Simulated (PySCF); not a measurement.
## Run report: Ge2PH7Se, NMR shielding calculation

System: Ge2PH7Se, SMILES [PH2][GeH2][Se][GeH3].
Method: GIAO KT3/6-311G** NMR shielding, non-relativistic, gas phase (PySCF 2.14.0).

The geometry comes from this level: GFN2-xTB. It belongs to a series of runs on one base structure; here: KT3/6-311G**; grid level 3. Figures and captions count atoms from 1; the log counts them from 0 in places.

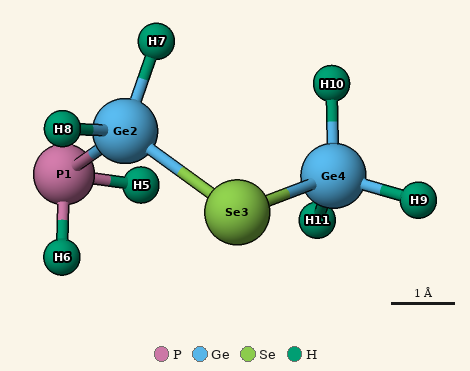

**Figure 1.** The input geometry (ball-and-stick view, seen at a tilt; atoms are numbered from 1 in the order of the input). Sticks mark near contacts.

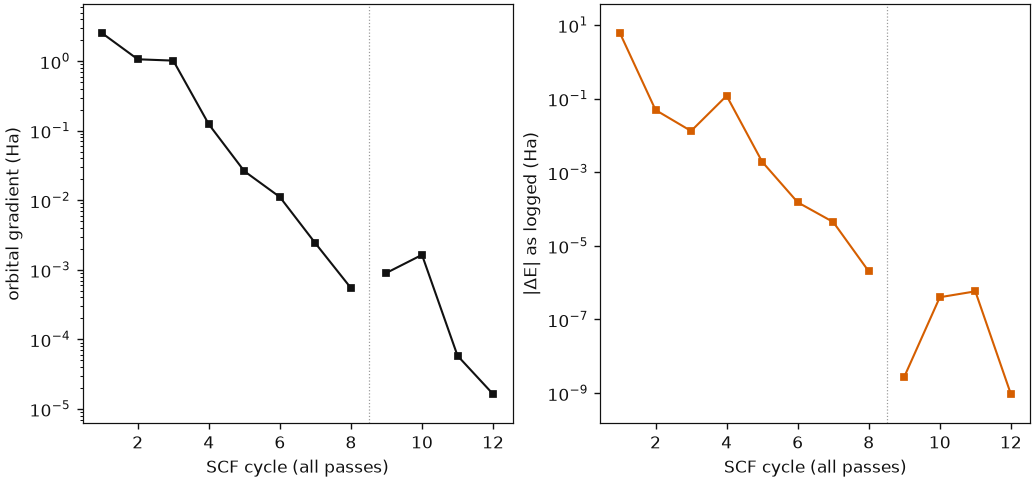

**Figure 2.** Convergence of the self-consistent field: orbital gradient and size of the energy change against the SCF cycle. The dotted line marks the change from a coarse to the final integration grid. The first 8 cycles use a coarse grid, the final grid takes over at cycle 9, and the field converges after 12 cycles in all.

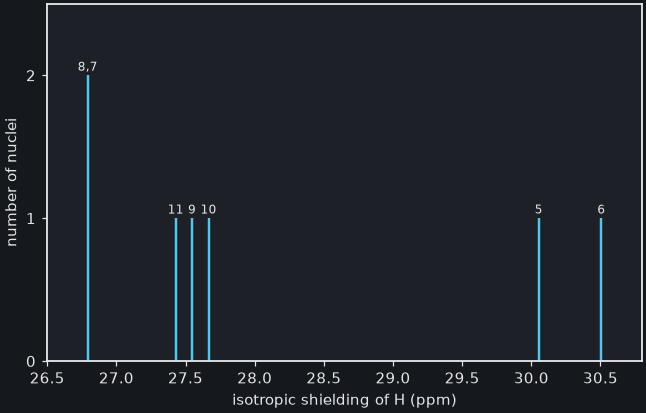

**Figure 3.** Isotropic shieldings of the hydrogen nuclei in this fixed geometry, labelled by atom number; shielding grows to the right, so chemical shift grows to the left. The least shielded is H8 (26.8 ppm), the most shielded H6 (30.5 ppm).

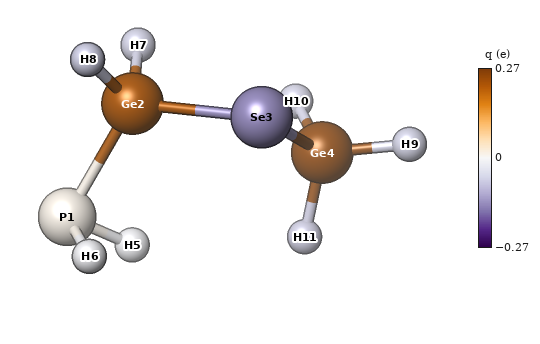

**Figure 4.** Hirshfeld charges, as the colour of each atom (ball-and-stick view, seen at a tilt; atoms are numbered from 1 in the order of the input). By element: P +0.01, Ge +0.23 to +0.26, Se −0.14 and H −0.07 to −0.01 e.

The input that produced these results follows, with the program's output.

## Input
```
{"job": {"kind": "nmr", "xc": "KT3", "basis": "6-311G**", "pop": true, "grid": 3}, "charge": 0, "multiplicity": 1}
P      2.259538     1.030058    -0.620521
Ge     1.250655    -0.954299    -0.010050
Se    -0.518352    -0.858682     1.581642
Ge    -2.059937     0.145331     0.177413
H      1.037802     1.661707    -0.831577
H      2.322915     1.466207     0.697106
H      0.718042    -1.694816    -1.231018
H      2.245612    -1.918116     0.611280
H     -3.412488     0.004367     0.802000
H     -2.063432    -0.492667    -1.185261
H     -1.774931     1.613579    -0.016978
```

The first line tells a small driver script what to run in PySCF; the rest is the geometry in Å.

Launched with:
```bash
OMP_NUM_THREADS=1 python <driver script> task.json out
```

## The program's output
```
coarse grid: 45880 points
cycle   1  E = -6928.4104343621  dE = -5.995e+00  |g| = 2.517e+00  |ddm| = 2.680e+00
cycle   2  E = -6928.3611618120  dE =  4.927e-02  |g| = 1.064e+00  |ddm| = 9.963e-01
cycle   3  E = -6928.3479075893  dE =  1.325e-02  |g| = 1.018e+00  |ddm| = 1.196e+00
cycle   4  E = -6928.4680015600  dE = -1.201e-01  |g| = 1.237e-01  |ddm| = 6.837e-01
cycle   5  E = -6928.4699337343  dE = -1.932e-03  |g| = 2.617e-02  |ddm| = 1.153e-01
cycle   6  E = -6928.4700864953  dE = -1.528e-04  |g| = 1.112e-02  |ddm| = 4.753e-02
cycle   7  E = -6928.4701310432  dE = -4.455e-05  |g| = 2.405e-03  |ddm| = 1.756e-02
cycle   8  E = -6928.4701330745  dE = -2.031e-06  |g| = 5.465e-04  |ddm| = 3.576e-03
final grid: 149544 points
cycle   9  E = -6928.4701344119  dE = -2.772e-09  |g| = 9.037e-04  |ddm| = 2.264e-03
cycle  10  E = -6928.4701340094  dE =  4.025e-07  |g| = 1.640e-03  |ddm| = 2.568e-03
cycle  11  E = -6928.4701345911  dE = -5.817e-07  |g| = 5.813e-05  |ddm| = 1.642e-03
cycle  12  E = -6928.4701345921  dE = -9.386e-10  |g| = 1.632e-05  |ddm| = 8.490e-05
converged SCF energy = -6928.4701345921

GIAO shielding tensors (ppm)
atom      isotropic    diamagn.    paramagn.     s11        s22        s33       span
  0 P      582.923     971.369    -388.446    536.462    590.625    621.682     85.220
  1 Ge    1426.162    2763.748   -1337.585   1214.554   1462.835   1601.098    386.543
  2 Se    2197.924    3006.704    -808.779   1976.701   2153.945   2463.127    486.427
  3 Ge    1526.869    2763.025   -1236.157   1404.512   1489.711   1686.384    281.871
  4 H       30.054      31.724      -1.670     23.613     30.367     36.182     12.569
  5 H       30.506      30.563      -0.057     25.160     28.735     37.623     12.463
  6 H       26.802      30.097      -3.295     19.285     23.109     38.012     18.727
  7 H       26.784      28.852      -2.068     19.019     22.478     38.855     19.837
  8 H       27.547      28.882      -1.335     20.141     22.131     40.371     20.230
  9 H       27.667      30.336      -2.670     20.463     23.535     39.002     18.539
 10 H       27.429      30.382      -2.952     19.885     23.358     39.044     19.159
```

## Key numbers

| quantity | value |
| --- | --- |
| outcome | converged |
| total energy | −6928.470135 hartree |
| HOMO | −5.77 eV |
| LUMO | −1.73 eV |
| dipole moment | 0.75 D |
| isotropic shielding, P | 582.9 ppm |
| isotropic shielding, Ge | 1426.2 to 1526.9 ppm |
| isotropic shielding, Se | 2197.9 ppm |
| isotropic shielding, H | 26.8 to 30.5 ppm |
| hardware | 1 CPU thread, shared host |
| wall time | 35 s |
| peak memory | 0.79 GiB |

Settings chosen away from the usual ones: KT3/6-311G**; grid level 3. Spin–orbit coupling is left out, which matters for the heavy atoms.

Hardware used: one thread of Arm Neoverse V2. The machine was shared with other jobs.
